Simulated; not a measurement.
**C22H61O20Sn12 (charge +1): density, localisation and related maps**

C22H61O20Sn12 (charge +1), 115 atoms.

Geometry: PBE-D4/def2-SVP; core potentials replace the inner electrons of Sn; not at a stationary point (largest force 0.7 eV/Å).

Computed with RKS PBE0-D4/def2-SVP.

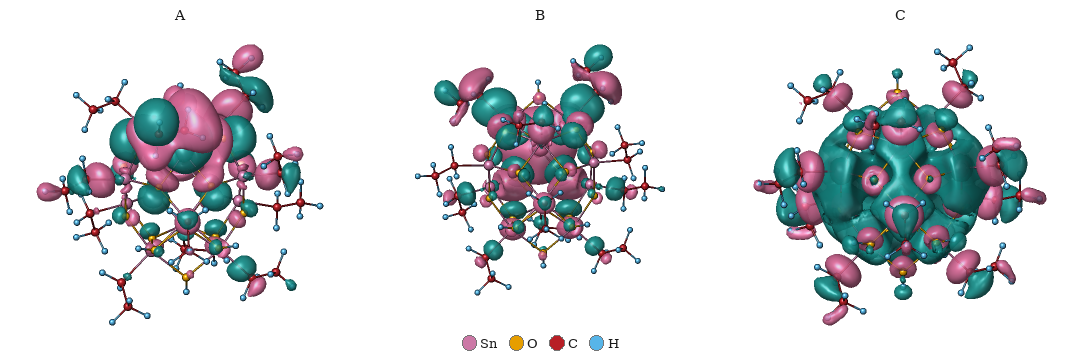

Figure 1. Three frontier orbitals at ±0.03 Å⁻³ᐟ² (teal and pink are the two phases), in no order.

Question: Order the three orbitals by energy and name them.

Answer: A is the HOMO−1 (−9.20 eV). Its weight (Hirshfeld) is mainly on C47 (about 20 %), Sn9 (about 15 %), O17 (about 10 %) and O19 (about 10 %). B is the HOMO (−8.71 eV). Its weight (Hirshfeld) is mainly on Sn1 (about 45 %), O27 (about 5 %) and O28 (about 5 %). C is the LUMO (−3.94 eV). No atom holds more than about 10 % of it (Hirshfeld); by element the shares are Sn 40 %, O 30 %, C 20 % and H 10 %.

Question: What is the HOMO–LUMO gap?

Answer: 4.77 eV between the orbital energies.

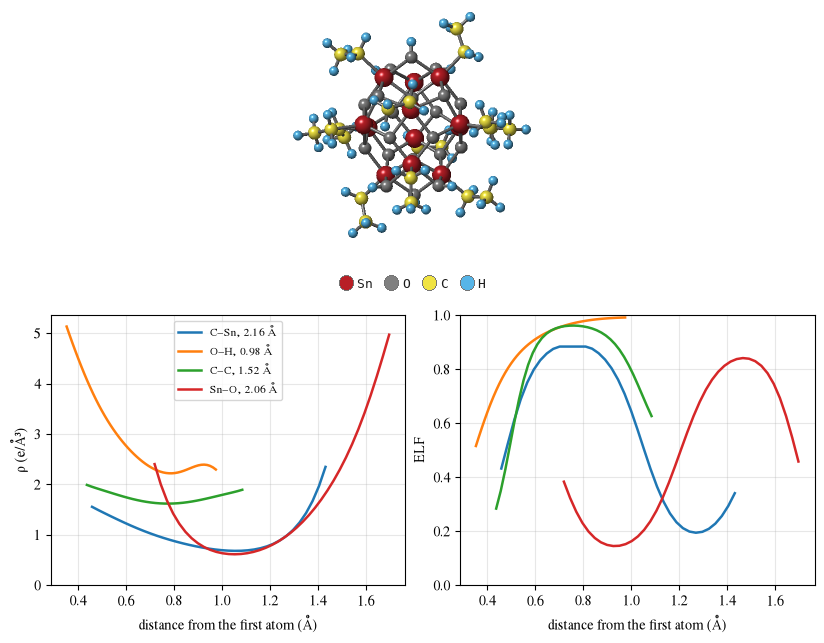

Figure 2. Electron density and electron localisation function along straight lines between neighbouring atoms. The curves leave out the atomic cores. The structure is drawn too.

Question: Compare the contacts.

Answer: C–Sn (2.16 Å): ρ is about 0.68 e/Å³ halfway; the ELF peaks at about 0.90 in the valence shell of C, 0.7 Å from its nucleus, and drops to about 0.20 between the two atoms.
O–H (0.98 Å): ρ is about 3.6 e/Å³ halfway; the ELF climbs to about 1 towards the hydrogen, as it does in any bond to H; a covalent bond by its length.
C–C (1.52 Å): the density is about 1.6 e/Å³ at the midpoint; the ELF peaks at about 0.95 between the atoms; a covalent bond.
Sn–O (2.06 Å): ρ is about 0.62 e/Å³ halfway; the ELF peaks at about 0.85 in the valence shell of O, 0.6 Å from its nucleus, and drops to about 0.15 between the two atoms.

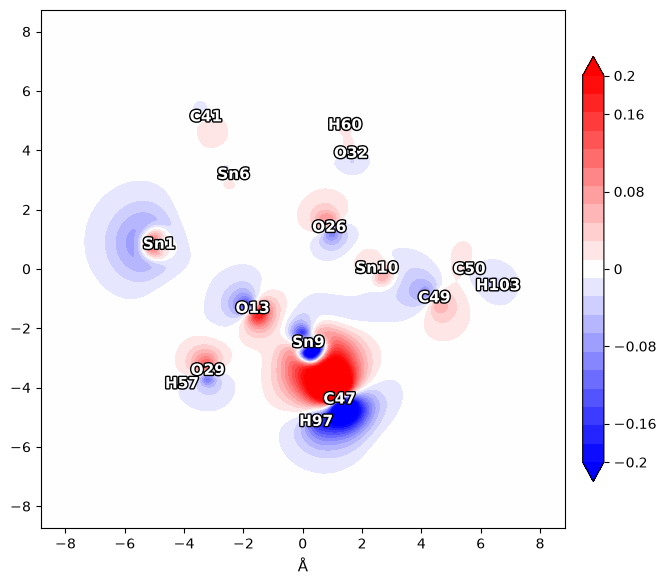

Figure 3. The HOMO−1 on the plane of atoms C49, C50 and H103 (values in Å⁻³ᐟ²; the overall sign is arbitrary).

Question: Where does this orbital lie, and at what energy?

Answer: By Hirshfeld shares it lies mainly on C47 (about 20 %), Sn9 (about 15 %), O17 (about 10 %) and O19 (about 10 %). Its energy is −9.20 eV.

Run time: the PBE0-D4/def2-SVP single point behind this (115 atoms in its input) took 23 s of wall time on one NVIDIA H100 GPU, with 11 threads of AMD EPYC 7R13. Launch command: `dft run in.yaml --threads 11 --pin off --events-out ev --progress --plain --max-ram 174080MiB --backend cuda --devices 0, --max-vram 75GiB`. The host was shared, so the time is rough. The program was a development build.
